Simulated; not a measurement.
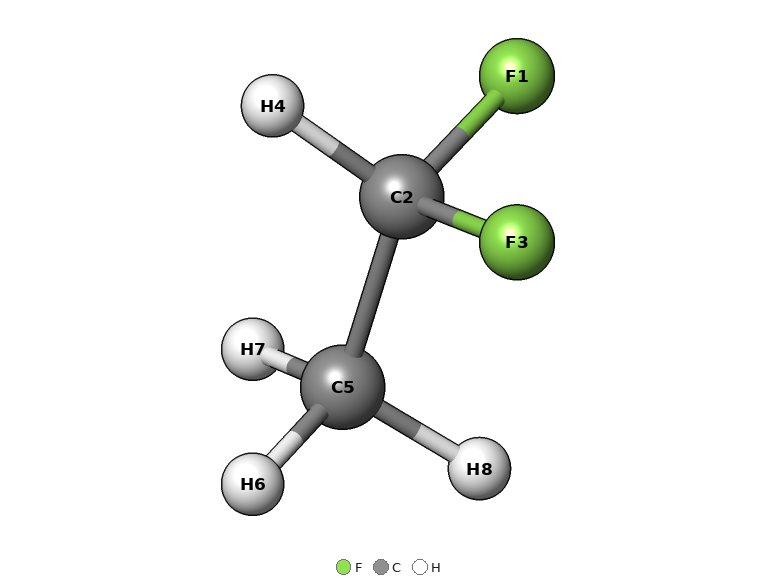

Harmonic vibrations computed with RKS PBE0-D4/def2-TZVP at a stationary point of the same level.

### Minimum or transition state?

A minimum: no imaginary frequency, and the lowest mode lies at 236 cm⁻¹.

### How many vibrational modes are there, and where do they lie?

18 modes: 236, 384, 470, 573, 882, 957, 1155, 1159, 1169, 1384, 1386, 1434, 1477, 1477, 3071, 3073, 3159, 3161 cm⁻¹.

The PBE0-D4/def2-TZVP vibrational analysis behind this (8 atoms in its input) took 2.2 min of wall time on 2 threads of Arm Neoverse N1. The host was shared, and the program was a development build.
